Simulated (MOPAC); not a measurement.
## Run report: C₂H₄FSn, frequency calculation (part 1 of 2)

- system: C₂H₄FSn, multiplicity 2
- method: PM3, ROHF (MOPAC 23.2.5)

The geometry was optimised with PM3.

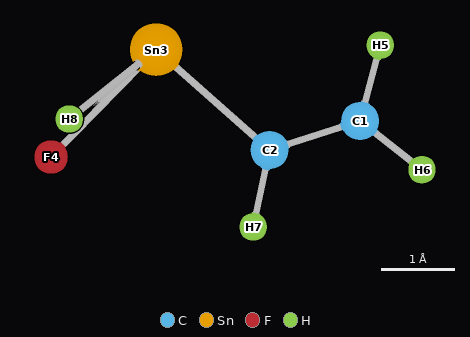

*The input geometry (ball-and-stick view, seen at a tilt; atoms are numbered from 1 in the order of the input). Sticks mark near contacts.*

### Input (c2h4fsn.mop)
```
doublet open(1,1) rhf force pm3 aux(precision=6) threads=1
C2H4FSn, PM3

C -1.085701 1 0.462831 1 0.359925 1
C -0.129409 1 0.372678 1 -0.549173 1
Sn 0.979729 1 -1.391199 1 -0.769294 1
F 2.220115 1 -0.557336 1 -2.212860 1
H -1.330663 1 -0.348581 1 1.043449 1
H -1.706578 1 1.344570 1 0.505583 1
H 0.075508 1 1.215077 1 -1.211464 1
H 2.657341 1 -0.556167 1 -0.988823 1
```

Machine: 1 thread of AMD EPYC (Zen 3), 64 GiB of memory available, shared host.

Command:
```bash
mopac c2h4fsn.mop
```

### What the program printed
```
MOPAC v23.2.5
PM3 CALCULATION RESULTS

 *  PM3        - The PM3 Hamiltonian to be used
 *  DOUBLET    - SPIN STATE DEFINED AS A DOUBLET
 *  RHF        - RESTRICTED HARTREE-FOCK CALCULATION
 *  OPEN(M,N)  - THERE ARE 1 ELECTRONS IN 1 LEVELS
 *  FORCE      - FORCE CALCULATION SPECIFIED
 *  THREADS=1  - MULTI-THREADING NOT USED
 *  AUX        - OUTPUT AUXILIARY INFORMATION
doublet open(1,1) rhf force pm3 aux(precision=6) threads=1
 C2H4FSn, PM3

   ATOM   CHEMICAL          X               Y               Z
  NUMBER   SYMBOL      (ANGSTROMS)     (ANGSTROMS)     (ANGSTROMS)

     1       C         -1.08570100  *   0.46283100  *   0.35992500  *
     2       C         -0.12940900  *   0.37267800  *  -0.54917300  *
     3      Sn          0.97972900  *  -1.39119900  *  -0.76929400  *
     4       F          2.22011500  *  -0.55733600  *  -2.21286000  *
     5       H         -1.33066300  *  -0.34858100  *   1.04344900  *
     6       H         -1.70657800  *   1.34457000  *   0.50558300  *
     7       H          0.07550800  *   1.21507700  *  -1.21146400  *
     8       H          2.65734100  *  -0.55616700  *  -0.98882300  *

          CARTESIAN COORDINATES

    NO.       ATOM           X           Y           Z

     1         C         -1.0857      0.4628      0.3599
     2         C         -0.1294      0.3727     -0.5492
     3        Sn          0.9797     -1.3912     -0.7693
     4         F          2.2201     -0.5573     -2.2129
     5         H         -1.3307     -0.3486      1.0434
     6         H         -1.7066      1.3446      0.5056
     7         H          0.0755      1.2151     -1.2115
     8         H          2.6573     -0.5562     -0.9888

           Empirical Formula: C2 H4 Sn F  =     8 atoms

      MOLECULAR POINT GROUP   :   C1

 DOUBLET STATE CALCULATION

      THERE ARE   11 DOUBLY FILLED LEVELS

      RHF CALCULATION, NO. OF DOUBLY OCCUPIED LEVELS = 11

                       NO. OF SINGLY OCCUPIED LEVELS =    1

          HEAT OF FORMATION =      46.626798 KCALS/MOLE

          CARTESIAN COORDINATE DERIVATIVES

   NUMBER  ATOM         X            Y            Z

     1       C     -0.024253     0.003173    -0.014182
     2       C      0.017539     0.003486     0.013468
     3      Sn      0.021453     0.027827     0.031558
     4       F     -0.008263    -0.004917     0.010547
     5       H     -0.012126    -0.008354    -0.009680
     6       H      0.004210    -0.010626     0.008342
     7       H      0.000748     0.001863    -0.005264
     8       H      0.000761    -0.012496    -0.034513

 DIPOLE           X         Y         Z       TOTAL
 POINT-CHG.     0.133     2.533    -1.224     2.816
 HYBRID        -0.533    -3.335    -0.219     3.385
 SUM           -0.400    -0.802    -1.443     1.699

          GRADIENT NORM =   0.07500

          MOLECULAR WEIGHT =  165.74

          ROTATIONAL CONSTANTS IN CM(-1)

          A =    0.26722606   B =    0.08907069   C =    0.06754791

           PRINCIPAL MOMENTS OF INERTIA IN UNITS OF 10**(-40)*GRAM-CM**2

          A =      104.7531   B =      314.2757   C =      414.4133

          ORIENTATION OF MOLECULE IN FORCE CALCULATION

    NO.       ATOM         X         Y         Z

     1          C      -2.3230   -1.3856    0.0238
     2          C      -1.0004   -1.3856    0.0238
     3         Sn       0.0731    0.4137    0.0238
     4          F       1.9055   -0.5558   -0.1187
     5          H      -2.9146   -0.4718    0.0031
     6          H      -2.9321   -2.2871    0.0443
     7          H      -0.4544   -2.3299    0.0466
     8          H       1.3801   -0.1238   -1.2263

    FIRST DERIVATIVES WILL BE USED IN THE CALCULATION OF SECOND DERIVATIVES

          ESTIMATED TIME TO COMPLETE CALCULATION =        0.56 SECONDS

    FOR POINT-GROUP C1   THERE ARE   1 UNIQUE SYMMETRY FUNCTIONS.

 STEP:   1 TIME =     0.02 SECS, INTEGRAL =      0.02 TIME LEFT: 172799.97
 STEP:   2 TIME =     0.02 SECS, INTEGRAL =      0.03 TIME LEFT: 172799.96
 STEP:   3 TIME =     0.02 SECS, INTEGRAL =      0.05 TIME LEFT: 172799.94
 STEP:   4 TIME =     0.02 SECS, INTEGRAL =      0.07 TIME LEFT: 172799.92
 STEP:   5 TIME =     0.02 SECS, INTEGRAL =      0.09 TIME LEFT: 172799.90
 STEP:   6 TIME =     0.02 SECS, INTEGRAL =      0.10 TIME LEFT: 172799.89
 STEP:   7 TIME =     0.02 SECS, INTEGRAL =      0.12 TIME LEFT: 172799.87
 STEP:   8 TIME =     0.02 SECS, INTEGRAL =      0.13 TIME LEFT: 172799.86
 STEP:   9 TIME =     0.02 SECS, INTEGRAL =      0.15 TIME LEFT: 172799.84
 STEP:  10 TIME =     0.02 SECS, INTEGRAL =      0.17 TIME LEFT: 172799.82
 STEP:  11 TIME =     0.02 SECS, INTEGRAL =      0.19 TIME LEFT: 172799.80
 STEP:  12 TIME =     0.02 SECS, INTEGRAL =      0.21 TIME LEFT: 172799.78
 STEP:  13 TIME =     0.02 SECS, INTEGRAL =      0.22 TIME LEFT: 172799.77
 STEP:  14 TIME =     0.02 SECS, INTEGRAL =      0.24 TIME LEFT: 172799.75
 STEP:  15 TIME =     0.02 SECS, INTEGRAL =      0.26 TIME LEFT: 172799.73
 STEP:  16 TIME =     0.02 SECS, INTEGRAL =      0.27 TIME LEFT: 172799.71
 STEP:  17 TIME =     0.02 SECS, INTEGRAL =      0.29 TIME LEFT: 172799.70
 STEP:  18 TIME =     0.02 SECS, INTEGRAL =      0.31 TIME LEFT: 172799.68
 STEP:  19 TIME =     0.02 SECS, INTEGRAL =      0.33 TIME LEFT: 172799.66
 STEP:  20 TIME =     0.02 SECS, INTEGRAL =      0.34 TIME LEFT: 172799.64
 STEP:  21 TIME =     0.02 SECS, INTEGRAL =      0.36 TIME LEFT: 172799.62
 STEP:  22 TIME =     0.03 SECS, INTEGRAL =      0.39 TIME LEFT: 172799.60
 STEP:  23 TIME =     0.02 SECS, INTEGRAL =      0.41 TIME LEFT: 172799.57
 STEP:  24 TIME =     0.02 SECS, INTEGRAL =      0.44 TIME LEFT: 172799.55

(To convert to Hartree/Bohr^2, multiply by (10^(-21) x N x a0^2)/(4.184 x 627.51) =  0.0642)

           FORCE MATRIX IN MILLIDYNES/ANGSTROM

                  C  1       C  2      Sn  3       F  4       H  5       H  6
 ------------------------------------------------------------------------------
     C    1  17.773468
     C    2  11.323020  15.350173
    Sn    3   0.367541   1.673276   2.887185
     F    4   0.116876   0.239011   2.470431   3.231670
     H    5   4.982038   0.457484   0.051573   0.013515   5.371760
     H    6   5.010061   0.549342   0.048467   0.016656   0.450653   5.419086
     H    7   0.496549   4.993536   0.278287   0.056484   0.144807   0.108899
     H    8   0.124304   0.154034   2.182856   3.064735   0.013260   0.017776

                  H  7       H  8
 ------------------------------
     H    7   5.264259
     H    8   0.056248   3.532155

          HEAT OF FORMATION =      46.626798 KCALS/MOLE

          ZERO POINT ENERGY      28.624 KCAL/MOL

         NOTE: SYSTEM IS NOT A GROUND STATE, THEREFORE ZERO POINT
         ENERGY IS NOT MEANINGFULL. ZERO POINT ENERGY PRINTED
         DOES NOT INCLUDE THE  1 IMAGINARY FREQUENCIES

           NORMAL COORDINATE ANALYSIS (Total motion = 1 Angstrom)

   Root No.       1         2         3         4         5         6         7         8

                 1 A       2 A       3 A       4 A       5 A       6 A       7 A       8 A

               -2429.6      77.0     111.6     236.9     328.0     408.1     459.0     502.3

           1   -0.0015    0.0045   -0.0274    0.1127    0.0109    0.0067    0.0035    0.0484
           2    0.0014   -0.0151    0.1131    0.0943    0.0052    0.0070    0.0032    0.0306
           3   -0.0000   -0.0849   -0.0127   -0.0031    0.0059   -0.0066    0.0128   -0.0019
           4    0.0005    0.0042   -0.0262    0.1118    0.0104    0.0072    0.0033    0.0441
           5   -0.0026    0.0022   -0.0157   -0.0474    0.0028    0.0327    0.0116    0.2005
           6    0.0009    0.1067    0.0342   -0.0028    0.0034    0.0254   -0.0704    0.0095
           7   -0.0038    0.0015   -0.0054   -0.0183   -0.0042   -0.0536   -0.0024   -0.0093
           8    0.0019    0.0042   -0.0329   -0.0006   -0.0005    0.0228   -0.0005   -0.0259
           9    0.0011    0.0067   -0.0007    0.0007   -0.0019    0.0026    0.0043   -0.0007
          10   -0.0038   -0.0123    0.0738   -0.0394   -0.0038    0.3304    0.0132   -0.0121
          11    0.0067   -0.0132    0.1232   -0.0357   -0.0335   -0.1646   -0.0010    0.0136
          12   -0.0442   -0.0509   -0.0096    0.0010   -0.0037   -0.0239   -0.0027    0.0016
          13    0.0010   -0.0051    0.0660    0.2271    0.0128   -0.0139   -0.0073   -0.1254
          14    0.0010   -0.0257    0.1737    0.1712    0.0041   -0.0030   -0.0101   -0.0830
          15    0.0021   -0.2743   -0.0645    0.0127   -0.0917    0.1169   -0.2638    0.0432
          16    0.0022    0.0142   -0.1207   -0.0001    0.0104    0.0260    0.0152    0.2306
          17   -0.0009   -0.0213    0.1767    0.1716    0.0079   -0.0094    0.0034   -0.0946
          18   -0.0026   -0.0703   -0.0040   -0.0196    0.1048   -0.1592    0.3682   -0.0583
          19    0.0096    0.0115   -0.1039    0.0576    0.0198    0.0241    0.0040    0.1134
          20    0.0045    0.0107   -0.0570   -0.0758    0.0103    0.0389    0.0167    0.2333
          21    0.0074    0.2959    0.0861   -0.0171    0.0929   -0.0760    0.1444   -0.0232
          22    0.5188   -0.0688    0.0397   -0.0594    0.2739   -0.1178   -0.0540   -0.0021
          23   -0.3382   -0.0561    0.0945   -0.0873    0.5766   -0.0835   -0.1048   -0.0183
          24    0.6897   -0.0418   -0.0056   -0.0092    0.0752    0.0407   -0.0126   -0.0013

   Root No.       9        10        11        12        13        14        15        16

                 9 A      10 A      11 A      12 A      13 A      14 A      15 A      16 A

                 939.2     945.0    1047.4    1133.1    1325.7    1377.0    1820.5    3079.5

           1    0.0103   -0.0014    0.0000   -0.0232   -0.0192   -0.0022   -0.2376    0.0024
           2    0.0515   -0.0072   -0.0017    0.0588    0.0027    0.0019   -0.0025    0.0141
           3   -0.0026   -0.0154   -0.0934   -0.0010    0.0002   -0.0000   -0.0001   -0.0003
           4    0.0119   -0.0015   -0.0002   -0.0172   -0.0445   -0.0023    0.2381    0.0345
           5   -0.0299    0.0026    0.0009   -0.0682   -0.0054   -0.0026    0.0169   -0.0509
           6   -0.0047   -0.0547    0.0465    0.0007    0.0000    0.0014   -0.0002    0.0012
           7   -0.0001    0.0000   -0.0000    0.0007    0.0003   -0.0061   -0.0001    0.0000
           8    0.0018   -0.0002   -0.0000   -0.0000    0.0002    0.0025   -0.0003   -0.0001
           9    0.0000    0.0004   -0.0002   -0.0000   -0.0001    0.0051   -0.0000    0.0000
          10   -0.0004    0.0003   -0.0001    0.0005    0.0002    0.0040   -0.0008   -0.0000
          11   -0.0014    0.0003   -0.0000    0.0006    0.0001   -0.0031   -0.0005   -0.0001
          12   -0.0001    0.0001    0.0000    0.0005    0.0001   -0.0002    0.0003    0.0001
          13   -0.2639    0.0337   -0.0005   -0.1902    0.3716    0.0109   -0.0053    0.0144
          14   -0.1319    0.0248    0.0068   -0.0489    0.2319    0.0098    0.1836   -0.0205
          15    0.0384    0.3531    0.3011    0.0000   -0.0056    0.0018   -0.0043    0.0004
          16    0.2644   -0.0336    0.0019    0.1356    0.3836    0.0197   -0.0253   -0.0979
          17   -0.1281    0.0146    0.0085   -0.0510   -0.2469   -0.0121   -0.1814   -0.1525
          18   -0.0043   -0.0601    0.4162    0.0000    0.0043   -0.0021    0.0047    0.0035
          19   -0.2525    0.0296    0.0022    0.4610   -0.0144    0.0158    0.0619   -0.3560
          20   -0.1827    0.0339   -0.0021    0.2056    0.0149    0.0078   -0.1360    0.6216
          21    0.0510    0.4917   -0.1396   -0.0023   -0.0007    0.0016    0.0027   -0.0148
          22    0.0027   -0.0060    0.0016   -0.0186   -0.0154    0.6518   -0.0046   -0.0007
          23    0.0036   -0.0034    0.0018    0.0002    0.0053   -0.2358    0.0033    0.0003
          24    0.0005   -0.0031    0.0012    0.0023    0.0117   -0.6116   -0.0022   -0.0009

   Root No.      17        18

                17 A      18 A

                3105.1    3127.4

           1    0.0164   -0.0425
           2   -0.0584   -0.0200
           3    0.0013    0.0004
           4    0.0018    0.0119
           5   -0.0066   -0.0090
           6    0.0002    0.0002
           7    0.0000    0.0000
           8    0.0000   -0.0000
           9   -0.0000   -0.0000
          10   -0.0000    0.0000
          11   -0.0000   -0.0000
          12   -0.0000    0.0000
          13   -0.3233    0.1257
          14    0.5003   -0.2263
          15   -0.0113    0.0052
          16    0.1485    0.3004
          17    0.1965    0.4666
          18   -0.0045   -0.0106
          19   -0.0481   -0.0621
          20    0.0754    0.1066
          21   -0.0018   -0.0026
          22    0.0005   -0.0004
          23   -0.0002    0.0002
          24    0.0008   -0.0006

           MASS-WEIGHTED COORDINATE ANALYSIS (NORMAL COORDINATES)

   Root No.       1         2         3         4         5         6         7         8

                 1 A       2 A       3 A       4 A       5 A       6 A       7 A       8 A

               -2429.6      77.0     111.6     236.9     328.0     408.1     459.0     502.3
```

Cost: the MOPAC run behind this (8 atoms in its input) needed 0.54 s (wall time) on one thread of AMD EPYC 7R43 (Zen 3). The machine was shared with other jobs.
